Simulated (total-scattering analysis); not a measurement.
# Structure factor of amorphous Ni₃₁Al₆₉

The sample is amorphous Ni₃₁Al₆₉ at 300 K, 500 atoms in a periodic box. The method: classical molecular dynamics, EAM Ni-Al-H potential (Angelo, Moody and Baskes, Modell. Simul. Mater. Sci. Eng. 3, 289 (1995)). The density is 4.16 g/cm³. All curves are averages over 8.0 ps. How it was made: 500 atoms placed at random at 3.62 g/cm³, melted at 2330 K for 8 ps, cooled at 500 K/ps. So fast a quench leaves no time for crystals.

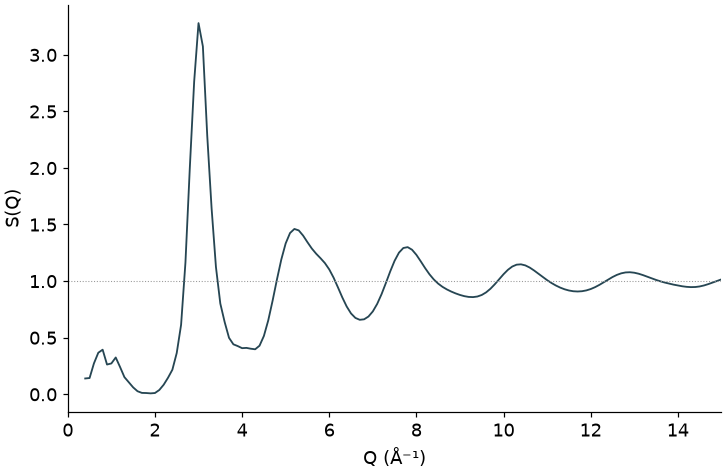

The highest peak, about 3.3, stands at 3.02 Å⁻¹. The neutron curve nearly falls on the X-ray one that is drawn, although some pairs have other weights for each. The nearest neighbours lie 2.57 Å apart. Further peaks follow at 5.2 and 7.8 Å⁻¹, lower and lower as S(Q) settles to 1.

Values given without a source come from calculations.

Run time: 7.6 s on 1 thread of Arm Neoverse V2, shared host (LAMMPS, dynamics of 13612 steps in all, Al69Ni31, 500 atoms).
